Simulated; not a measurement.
## Electron–phonon scattering in LaAlB in the AlB2 type

Wanted: the electron–phonon coupling λ, α²F(ω) and the phonon-limited resistivity of LaAlB in the AlB2 type, on meshes from cheap to dear.

Calculated with an electronic-structure code; DFT PBE, scalar-relativistic, plane waves, PAW; PAW set soft_1.

The structure was built from a prototype and need not be the compound's stable phase.

## (1) Set-up

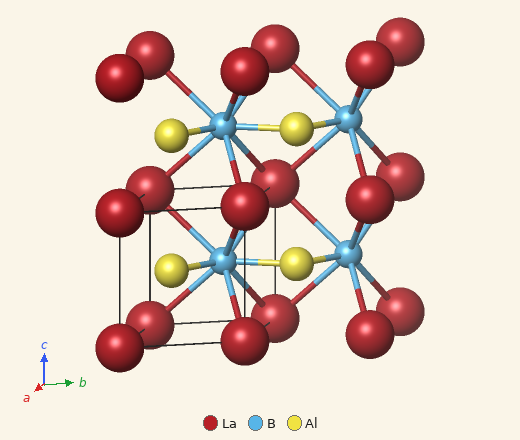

The starting structure, seen slightly off an axis (lanthanum red, boron blue, aluminium yellow). 1×2×2 cells are drawn. Bonds to atoms that aren't drawn are left out. Some periodic images of atoms are drawn too.

## (2) Relaxation

Lattice constant and positions set the bands and the force constants, so the cell is relaxed first.

Contents of input.yaml:

```yaml
crystal:
  lattice:
    - [4.0538, 0.0, 0.0]
    - [-2.0269, 3.51069, 0.0]
    - [0.0, 0.0, 4.25649]
  atoms:
    - { symbol: La, position: [0.0, 0.0, 0.0] }
    - { symbol: B, position: [0.33333333, 0.66666667, 0.5] }
    - { symbol: Al, position: [0.66666667, 0.33333333, 0.5] }
kpoints:
  mp_grid: { grid: [9, 9, 8] }
hamiltonian:
  xc: pbe
  pseudopotentials: { kind: paw, paw: { folder: soft_1 } }
scf:
  occupations: { method: gaussian, width: 0.1 }
output:
  forces: true
  stress: true
  eigenvalues: true
relax:
  adjacent_minimum: "off"
  f_tol: 0.005
  max_steps: 80
  cell: { stress_tol: 0.05 }
```

Run with:

```sh
> dft run input.yaml --threads 4 --pin off --max-ram 12288MiB --backend cpu --events-out ev --progress --plain --runs-dir out
```

Numbers of over 12 decimals in the logs are rounded to 6 here.

Output:

```text
Engine: dft, aarch64-unknown-linux-gnu
Pseudopotentials: kind: paw
Pseudopotential: La, paw, valence charge 11, recommended cutoff 420 eV (normal), soft_1/La.paw
Pseudopotential: B, paw, valence charge 3, recommended cutoff 420 eV (normal), soft_1/B.paw
Pseudopotential: Al, paw, valence charge 3, recommended cutoff 420 eV (normal), soft_1/Al.paw
Functional definition: PBE
  parameter kappa = 0.804
  parameter beta = 0.066725
  exchange = pbe_x(kappa = kappa, mu = beta*pi^2/3)
  correlation = pbe_c(beta = beta)
Crystal: 3 atoms, lattice volume = 60.577 Å³
Basis set: ecut = 420 eV, 1203 PW (Γ), exchange–correlation on 60×60×60 points (8 copies of the dense FFT grid, shifted against one another)
Bands: 13, of which v1, the nominal top of the filled ones, is band 9 counted from 1 (8 counted from 0)
Symmetry: 12 space group operations
Space group: P-6m2 (ITA 187), of the structure as read, at distance tolerance 3.9e-5 Å
k-points: 60 of 648 (time reversal used)
Non-local potential: La, projectors of the file, l = 0: 3, l = 1: 2, l = 2: 2, l = 3: 3
Non-local potential: B, projectors of the file, l = 0: 2, l = 1: 2, l = 2: 1
Non-local potential: Al, projectors of the file, l = 0: 2, l = 1: 2, l = 2: 1
PAW form: soft (Blöchl's): semilocal exchange-correlation on the pseudo side does not see the compensation charge
PAW one-centre angular grid: La, 590 points (default); XC on 64 Gauss nodes
PAW one-centre angular grid: B, 110 points (default); XC on 64 Gauss nodes
PAW one-centre angular grid: Al, 110 points (default); XC on 64 Gauss nodes
Initial density: superposition of atomic densities (chi_scale 0.1, normalization cell, long waves kept (reshape's long-wave potential 0.00 eV rms))
Initial wavefunctions: pseudopotential atomic-orbital guess
Functional: x = pbe(κ = 0.804, μ = 0.219515), c = pbe(β = 0.066725)
SCF iter   1: F=—  HF=-6944.531041 eV  |F-HF|=—  |Δ(HF+E_count)|=         —  Δρ=2.99e-2  dr2=1.01e0  ethr=3.10e-3  ⟨swp⟩=4.4  Hψ=4078  notcnv=0
preconditioner: auto → none  [metal: Δε(μ)=0.056 eV  Ē_g=10.312 eV  σ=0.100 eV  W_gap=0.29  n_scr=8 (ndim 8)  ℏωp=18.5 eV  f_vac=0.000  D(μ)=2.62/eV (n_scr^D=20)  sad-step TF]
SCF iter   2: F=—  HF=-6944.340331 eV  |F-HF|=—  |Δ(HF+E_count)|=   1.91e-1  Δρ=1.50e-2  dr2=1.63e-1  ethr=3.10e-3  ⟨swp⟩=2.3  Hψ=1699  notcnv=0  defer=11
SCF iter   3: F=—  HF=-6944.304386 eV  |F-HF|=—  |Δ(HF+E_count)|=   3.59e-2  Δρ=5.01e-3  dr2=3.61e-2  ethr=9.57e-4  ⟨swp⟩=2.2  Hψ=1041  notcnv=0  defer=11
SCF iter   4: F=—  HF=-6944.296494 eV  |F-HF|=—  |Δ(HF+E_count)|=   7.89e-3  Δρ=7.41e-4  dr2=5.16e-4  ethr=2.12e-4  ⟨swp⟩=2.0  Hψ=1237  notcnv=0  defer=11
SCF iter   5: F=—  HF=-6944.296475 eV  |F-HF|=—  |Δ(HF+E_count)|=   1.86e-5  Δρ=2.21e-4  dr2=5.62e-5  ethr=3.04e-6  ⟨swp⟩=2.5  Hψ=1479  notcnv=0  defer=11
SCF iter   6: F=—  HF=-6944.296456 eV  |F-HF|=—  |Δ(HF+E_count)|=   1.96e-5  Δρ=4.70e-5  dr2=1.03e-6  ethr=3.31e-7  ⟨swp⟩=2.5  Hψ=1221  notcnv=0  defer=10
SCF iter   7: F=-6944.296457 eV  HF=-6944.296456 eV  |F-HF|=3.95e-8  |Δ(HF+E_count)|=   6.14e-7  Δρ=1.21e-5  dr2=3.66e-8  ethr=5.88e-10  ⟨swp⟩=8.1  Hψ=4679  notcnv=0
SCF 1 converged in 7 iterations: F = -6944.296457 eV  dr2 = 3.66e-8
  greatest PAW one-centre occupation: 0.971 electrons in one spin orbital (limit 2), on the La atom at site 0 (counted from 0), in its partial waves of l = 0
relax step   1: F+E_penalty+E_count = -6944.29645652 eV  Δ(F+E_penalty+E_count) = +0.000e0 eV  max|allowed force component| = 1.110e-16 eV/Å  Δτ_max = 0.0000 Å  P = -3.664 GPa  Ω = 60.577 Å³  (7 SCF iters, dr2 threshold 1.00e-7 eV, accepted)
Crystal: 3 atoms, lattice volume = 58.203 Å³
Basis set: ecut = 420 eV, 1131 PW (Γ), exchange–correlation on 60×60×60 points (8 copies of the dense FFT grid, shifted against one another)
Initial density: handed on by an earlier stage of this run
Initial wavefunctions: those handed on with the density
iter 1 solved again at ethr=5.32e-4 eV; its pass at ethr=3.10e-3 eV (dr2=9.05e-2 eV) is discarded
SCF iter   1: F=—  HF=-6944.465559 eV  |F-HF|=—  |Δ(HF+E_count)|=         —  Δρ=8.48e-3  dr2=9.03e-2  ethr=5.32e-4  ⟨swp⟩=1.0  Hψ=8603  notcnv=0
preconditioner: auto → none  [metal: Δε(μ)=0.003 eV  Ē_g=10.183 eV  σ=0.100 eV  W_gap=0.02  n_scr=8 (ndim 8)  ℏωp=18.9 eV  f_vac=0.000  D(μ)=3.36/eV (n_scr^D=22)]
SCF iter   2: F=—  HF=-6944.461566 eV  |F-HF|=—  |Δ(HF+E_count)|=   3.99e-3  Δρ=6.70e-3  dr2=7.48e-2  ethr=5.31e-4  ⟨swp⟩=3.4  Hψ=1584  notcnv=0
SCF iter   3: F=—  HF=-6944.445422 eV  |F-HF|=—  |Δ(HF+E_count)|=   1.61e-2  Δρ=1.68e-3  dr2=1.11e-3  ethr=4.40e-4  ⟨swp⟩=2.6  Hψ=1578  notcnv=0  defer=4
SCF iter   4: F=—  HF=-6944.445246 eV  |F-HF|=—  |Δ(HF+E_count)|=   1.76e-4  Δρ=3.03e-4  dr2=3.30e-5  ethr=6.51e-6  ⟨swp⟩=2.4  Hψ=1260  notcnv=0  defer=4
SCF iter   5: F=—  HF=-6944.445250 eV  |F-HF|=—  |Δ(HF+E_count)|=   4.24e-6  Δρ=7.97e-5  dr2=2.18e-6  ethr=1.94e-7  ⟨swp⟩=2.1  Hψ=1146  notcnv=0  defer=4
SCF iter   6: F=-6944.445251 eV  HF=-6944.445251 eV  |F-HF|=4.72e-8  |Δ(HF+E_count)|=   7.58e-7  Δρ=1.42e-5  dr2=8.14e-8  ethr=1.76e-9  ⟨swp⟩=7.7  Hψ=4783  notcnv=0
SCF 2 converged in 6 iterations: F = -6944.445251 eV  dr2 = 8.14e-8
relax step   2: F+E_penalty+E_count = -6944.44525109 eV  Δ(F+E_penalty+E_count) = -1.488e-1 eV  max|allowed force component| = 1.064e-16 eV/Å  Δτ_max = 0.0000 Å  P = -0.332 GPa  Ω = 58.203 Å³  energy of the carried Pulay correction = +5.142e-4 eV  (6 SCF iters, dr2 threshold 3.00e-7 eV, accepted)
Crystal: 3 atoms, lattice volume = 57.816 Å³
iter 1 solved again at ethr=2.59e-6 eV; its pass at ethr=3.10e-3 eV (dr2=4.40e-4 eV) is discarded
SCF iter   1: F=—  HF=-6944.445637 eV  |F-HF|=—  |Δ(HF+E_count)|=         —  Δρ=6.09e-4  dr2=4.60e-4  ethr=2.59e-6  ⟨swp⟩=2.4  Hψ=7577  notcnv=0
preconditioner: auto → none  [metal: Δε(μ)=0.021 eV  Ē_g=10.077 eV  σ=0.100 eV  W_gap=0.12  n_scr=8 (ndim 8)  ℏωp=18.9 eV  f_vac=0.000  D(μ)=3.26/eV (n_scr^D=22)]
SCF iter   2: F=—  HF=-6944.445615 eV  |F-HF|=—  |Δ(HF+E_count)|=   2.21e-5  Δρ=4.70e-4  dr2=3.77e-4  ethr=2.59e-6  ⟨swp⟩=2.0  Hψ=1060  notcnv=0
SCF iter   3: F=—  HF=-6944.445532 eV  |F-HF|=—  |Δ(HF+E_count)|=   8.26e-5  Δρ=1.07e-4  dr2=4.92e-6  ethr=2.22e-6  ⟨swp⟩=2.0  Hψ=1045  notcnv=0
SCF iter   4: F=—  HF=-6944.445531 eV  |F-HF|=—  |Δ(HF+E_count)|=   9.21e-7  Δρ=1.72e-5  dr2=1.48e-7  ethr=1.76e-9  ⟨swp⟩=5.0  Hψ=4533  notcnv=0
SCF iter   5: F=-6944.445531 eV  HF=-6944.445531 eV  |F-HF|=7.30e-10  |Δ(HF+E_count)|=   5.24e-8  Δρ=3.25e-6  dr2=3.81e-9  ethr=8.70e-10  ⟨swp⟩=3.0  Hψ=2966  notcnv=0
SCF 3 converged in 5 iterations: F = -6944.445531 eV  dr2 = 3.81e-9
relax step   3: F+E_penalty+E_count = -6944.44553105 eV  Δ(F+E_penalty+E_count) = -2.800e-4 eV  max|allowed force component| = 1.187e-16 eV/Å  Δτ_max = 0.0000 Å  P = +0.197 GPa  Ω = 57.816 Å³  energy of the carried Pulay correction = +5.989e-4 eV  (5 SCF iters, dr2 threshold 3.00e-7 eV, accepted)
[...]
relax step   4: F+E_penalty+E_count = -6944.44559436 eV  Δ(F+E_penalty+E_count) = -6.331e-5 eV  max|allowed force component| = 1.033e-16 eV/Å  Δτ_max = 0.0000 Å  P = -0.002 GPa  Ω = 57.965 Å³  energy of the carried Pulay correction = +5.665e-4 eV  (4 SCF iters, dr2 threshold 1.46e-7 eV, accepted)
Basis set: ecut = 420 eV, 1131 PW (Γ), exchange–correlation on 54×54×60 points (8 copies of the dense FFT grid, shifted against one another)
Initial wavefunctions: pseudopotential atomic-orbital guess (no wavefunctions were taken with the density)
iter 1 solved again at ethr=6.06e-8 eV; its pass at ethr=3.10e-3 eV (dr2=1.03e-5 eV) is discarded
SCF iter   1: F=—  HF=-6944.445561 eV  |F-HF|=—  |Δ(HF+E_count)|=         —  Δρ=6.75e-5  dr2=2.85e-7  ethr=6.06e-8  ⟨swp⟩=3.2  Hψ=6810  notcnv=0
preconditioner: auto → none  [metal: Δε(μ)=0.021 eV  Ē_g=10.065 eV  σ=0.100 eV  W_gap=0.12  n_scr=8 (ndim 8)  ℏωp=18.9 eV  f_vac=0.000  D(μ)=3.26/eV (n_scr^D=22)]
SCF iter   2: F=—  HF=-6944.445560 eV  |F-HF|=—  |Δ(HF+E_count)|=   1.00e-6  Δρ=3.48e-5  dr2=7.68e-8  ethr=1.68e-9  ⟨swp⟩=2.0  Hψ=1063  notcnv=0
SCF iter   3: F=—  HF=-6944.445561 eV  |F-HF|=—  |Δ(HF+E_count)|=   8.86e-7  Δρ=6.51e-6  dr2=7.84e-8  ethr=4.52e-10  ⟨swp⟩=2.1  Hψ=1219  notcnv=0
SCF iter   4: F=—  HF=-6944.445561 eV  |F-HF|=—  |Δ(HF+E_count)|=   1.69e-8  Δρ=1.06e-6  dr2=7.35e-10  ethr=4.52e-10  ⟨swp⟩=2.0  Hψ=1031  notcnv=0
SCF iter   5: F=—  HF=-6944.445561 eV  |F-HF|=—  |Δ(HF+E_count)|=  2.09e-11  Δρ=4.63e-7  dr2=4.13e-11  ethr=4.32e-12  ⟨swp⟩=2.0  Hψ=1066  notcnv=0
SCF iter   6: F=-6944.445561 eV  HF=-6944.445561 eV  |F-HF|=2.73e-12  |Δ(HF+E_count)|=  3.64e-11  Δρ=9.47e-8  dr2=2.95e-12  ethr=1.00e-12  ⟨swp⟩=5.2  Hψ=3118  notcnv=0
SCF 5 converged in 6 iterations: F = -6944.445561 eV  dr2 = 2.95e-12
relax step   5: F+E_penalty+E_count = -6944.44556058 eV  Δ(F+E_penalty+E_count) = +3.378e-5 eV  max|allowed force component| = 1.079e-16 eV/Å  Δτ_max = 0.0000 Å  P = -0.004 GPa  Ω = 57.965 Å³  stress off target by 1.63e-2 GPa  SCF on the basis re-selected at this cell (its energy is not comparable with the rows above)  (6 SCF iters)
basis re-selected at this cell: Δ(F+E_penalty+E_count) = +3.378e-5 eV, ΔP = -0.002 GPa vs the last step (what re-selecting the basis moved, of the pressure what is left beyond the Pulay correction that the steps carried, after the strain that the cell walked since its last selection, with what the two solves' SCF thresholds leave and, on support functions, any second-order correction that the steps lacked; it is no measure of the basis error at this ecutwfc). The dense FFT grid was sized anew with the basis: this SCF ran on 27×27×30 points, the steps before it on 30×30×30, so part of this shift can come from that change (see relax.cell in the input reference). [rest of the remark cut]
SCF converged after 6 iterations
Free energy (F): -6944.445561 eV
Harris-Foulkes:  -6944.445561 eV  (|F-HF|=2.73e-12)
Internal energy: -6944.429279 eV  (E = F + TS)
E sigma→0 (E₀):  -6944.437420 eV
Entropy (-TS):   -0.016281 eV (-5.427 meV/atom)
Fermi energy:    9.738453 eV
--- Per-component energies (eV) ---
  E_band       = -18.880206
  E_kinetic    = 253.604213
  E_local      = -316.222957  (includes V_loc(G=0)·N_el)
  E_nonlocal   = 105.998495
  E_hartree    = 114.069875
  E_xc         = -212.468290
  E_vxc        = -211.601204  (∫ρ·V_xc dr)
  E_paw        = -5963.909738  (= ΣΔE_a)
  E_vpaw       = -78.798521  (= ΣTr[D̂ρ^β])
  E_aug_tail   = 0.000003  (compensation charges beyond the density's cutoff)
  E_ewald      = -925.500878
  E_smearing   = -0.016281  (= −TS)
  E_closure    = 0.000000  (closes the sum)
  Σ components = -6944.445561   (vs F -6944.445561, Δ=0.00e0)
--- Forces (eV/Å), atoms counted from 1 ---
  atom   1  La     0.00000000    -0.00000000     0.00000000
  atom   2  B     -0.00000000    -0.00000000     0.00000000
  atom   3  Al     0.00000000     0.00000000     0.00000000
  max |Σ_I F_I| component: 1.20e-16 eV/Å
--- Stress (GPa, compression-positive) ---
       -0.014475       0.000000       0.000000
        0.000000      -0.014475       0.000000
        0.000000       0.000000       0.016345
  P = ⅓ Tr σ = -0.0042 GPa (-0.042 kbar)
--- Band table (eV; the first three rows and the last of 60) ---
  k-point 0: bands = [... 5 lower, 9.0246, 9.2993, 9.2993, 9.4075, 11.3408, 12.1014, 12.1014, 12.2950]
  k-point 1: bands = [... 5 lower, 8.3541, 9.3600, 9.3600, 9.9820, 11.3942, 12.0508, 12.0508, 12.2640]
  k-point 2: bands = [... 5 lower, 7.4687, 9.5223, 9.5223, 10.6868, 11.5366, 11.8791, 11.8791, 12.1529]
  k-point 59: bands = [... 5 lower, 4.6491, 7.9734, 9.3752, 9.7224, 12.0837, 12.3156, 12.3787, 12.3837]
--- Relaxed structure (4 steps of the walk, 4 accepted, 1 SCFs on fresh bases) ---
  F+E_penalty+E_count = -6944.44556058 eV   max|allowed force component| = 1.079e-16 eV/Å   (the final SCF, on the basis selected at the relaxed cell)
  cell:  # Å, volume = 57.9646 Å³
    - [3.872484, 0.0, 0.0]
    - [-1.936242, 3.353670, 0.0]
    - [0.0, 0.0, 4.463265]
  atoms:
    - { symbol: La, position: [0, 0, 0.0] }
    - { symbol: B, position: [0.333333, 0.666667, 0.5] }
    - { symbol: Al, position: [0.666667, 0.333333, 0.5] }
```

Elapsed: 7.1 s, on 4 threads of Arm Neoverse V2, shared host; peak memory 0.5 GiB.

The steps of the relaxation:

| step | energy less that of the first step (eV) | largest force component (eV/Å) | pressure (GPa) | volume (Å³) |
| --- | --- | --- | --- | --- |
| 1 | 0.0000 | 0.0000 | -3.66 | 60.58 |
| 2 | -0.1488 | 0.0000 | -0.33 | 58.20 |
| 3 | -0.1491 | 0.0000 | 0.20 | 57.82 |
| 4 | -0.1491 | 0.0000 | 0.00 | 57.96 |
| 5* | -0.1491 | 0.0000 | 0.00 | 57.96 |

Relaxation steps marked * repeat the geometry before them on a plane-wave basis chosen anew for their cell, so energy and pressure can jump there.

The run keeps the 12 symmetry operations that it works with, so distortions that break them were not tested.

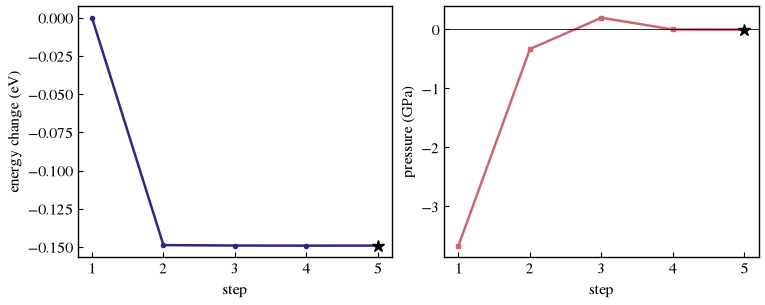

Energy and pressure along the relaxation. Stars mark steps on a basis chosen anew.

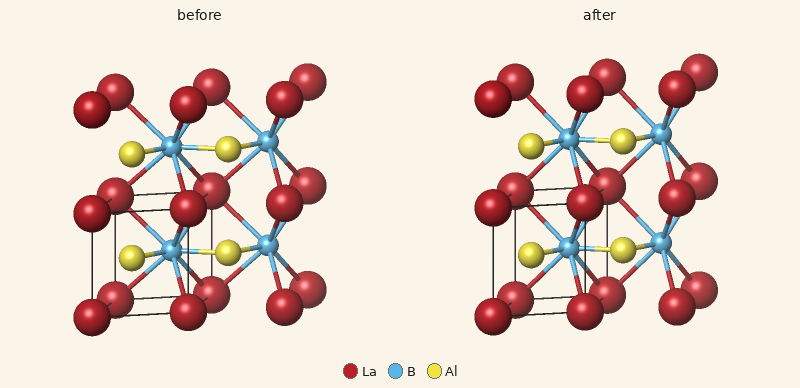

Before and after, at one scale. Bonds to atoms that aren't drawn are left out.

| conventional cell, symmetrised | before | after | change |
| --- | --- | --- | --- |
| a (Å) | 4.054 | 3.872 | -4.5 % |
| b (Å) | 4.054 | 3.872 | -4.5 % |
| c (Å) | 4.256 | 4.463 | +4.9 % |
| volume (Å³/atom) | 20.19 | 19.32 | -4.3 % |

The relaxed structure:

```xyz
3
Lattice="3.8725 0.0000 0.0000 -1.9362 3.3537 0.0000 0.0000 0.0000 4.4633" Properties=species:S:1:pos:R:3 pbc="T T T"
La    0.0000    0.0000    0.0000
B     0.0000    2.2358    2.2316
Al    1.9362    1.1179    2.2316
```

This step gave:

| Item | Value |
| --- | --- |
| pressure | -0.004202 GPa |
| volume per atom | 19.32 Å³/atom |
| metallic on mesh | yes |
| gap on the k-mesh | 0 eV |

The largest force is now zero by symmetry and the largest stress component 0.016 GPa.

## (3) Relaxing tightly for phonons

No force is left; the cell is relaxed once more with another smearing and tight thresholds.

input.yaml, the sections that differ from step 2:

```yaml
crystal:
  lattice:
    - [3.8724843896, 0.0, 0.0]
    - [-1.9362421948, 3.3536698571, 0.0]
    - [0.0, 0.0, 4.4632649525]
  atoms:
    - { symbol: La, position: [0.0, 0.0, 0.0] }
    - { symbol: B, position: [0.3333333333, 0.6666666667, 0.5] }
    - { symbol: Al, position: [0.6666666667, 0.3333333333, 0.5] }
kpoints:
  mp_grid: { grid: [9, 9, 6] }
scf:
  occupations: { method: methfessel_paxton, width: 0.2 }
relax:
  adjacent_minimum: "off"
  f_tol: 0.001
  max_steps: 60
  cell: { stress_tol: 0.01 }
# hamiltonian, output: as in step 2
```

Output:

```text
[the first part of the log is left out]
  E_vxc        = -211.572449  (∫ρ·V_xc dr)
  E_paw        = -5963.910303  (= ΣΔE_a)
  E_vpaw       = -78.805763  (= ΣTr[D̂ρ^β])
  E_aug_tail   = 0.000003  (compensation charges beyond the density's cutoff)
  E_ewald      = -925.051729
  E_smearing   = -0.002189  (= −TS)
  E_closure    = 0.000000  (closes the sum)
  Σ components = -6944.444254   (vs F -6944.444254, Δ=0.00e0)
[...]
--- Stress (GPa, compression-positive) ---
       -0.002747       0.000000      -0.000000
        0.000000      -0.002747      -0.000000
       -0.000000      -0.000000       0.001632
  P = ⅓ Tr σ = -0.0013 GPa (-0.013 kbar)
--- Band table (eV; the first three rows and the last of 48) ---
[...]
--- Relaxed structure (4 steps of the walk, 4 accepted, 1 SCFs on fresh bases) ---
[...]
cell:  # Å, volume = 58.0450 Å³
    - [3.871067, 0, -1.2573176997155604e-19]
    - [-1.935533, 3.352442, 0]
    - [-1.4491322517433715e-19, 0, 4.472730]
  atoms:
    - { symbol: La, position: [0, 0, 0] }
    - { symbol: B, position: [0.333333, 0.666667, 0.5] }
    - { symbol: Al, position: [0.666667, 0.333333, 0.5] }
```

Run time: 5.2 s. Hardware: 4 threads; peak memory 0.48 GiB; 19 s of CPU time.

Step by step:

| step | energy less that of the first step (eV) | largest force component (eV/Å) | pressure (GPa) | volume (Å³) |
| --- | --- | --- | --- | --- |
| 1 | 0.0000 | 0.0000 | 0.10 | 57.96 |
| 2 | 0.0000 | 0.0000 | -0.16 | 58.16 |
| 3 | -0.0001 | 0.0000 | -0.01 | 58.05 |
| 4 | -0.0001 | 0.0000 | 0.00 | 58.04 |
| 5 | -0.0001 | 0.0000 | 0.00 | 58.04 |

The log counts 1 steps on a newly chosen plane-wave basis, not all of them marked here; energy and pressure can jump at such steps.

| conventional cell, symmetrised | before | after | change |
| --- | --- | --- | --- |
| a (Å) | 3.872 | 3.871 | -0.0 % |
| b (Å) | 3.872 | 3.871 | -0.0 % |
| c (Å) | 4.463 | 4.473 | +0.2 % |
| volume (Å³/atom) | 19.32 | 19.35 | +0.1 % |

The relaxed structure:

```cif
data_structure
_symmetry_space_group_name_H-M 'P 1'
_symmetry_Int_Tables_number 1
_cell_length_a 3.8711
_cell_length_b 3.8711
_cell_length_c 4.4727
_cell_angle_alpha 90.000
_cell_angle_beta 90.000
_cell_angle_gamma 120.000
_cell_volume 58.04
loop_
_atom_site_label
_atom_site_type_symbol
_atom_site_fract_x
_atom_site_fract_y
_atom_site_fract_z
_atom_site_occupancy
La1 La 0.00000 0.00000 0.00000 1
B2 B 0.33333 0.66667 0.50000 1
Al3 Al 0.66667 0.33333 0.50000 1
```

Numbers from this step:

* pressure: -0.001288 GPa
* volume per atom: 19.35 Å³/atom

The largest force is now zero by symmetry and the largest stress component 0.0027 GPa, small enough for phonons.

[end of part 1 of 3]

[Logs are printed without paths, hosts, clocks, repeated set-up lines and the standing remarks that a program may print on its own settings, such as how far it seeks lower states.]

[Hosts, paths, dates, database ids (printed as entryN), source tags and the programs' standing remarks are cut or masked in the printed files.]
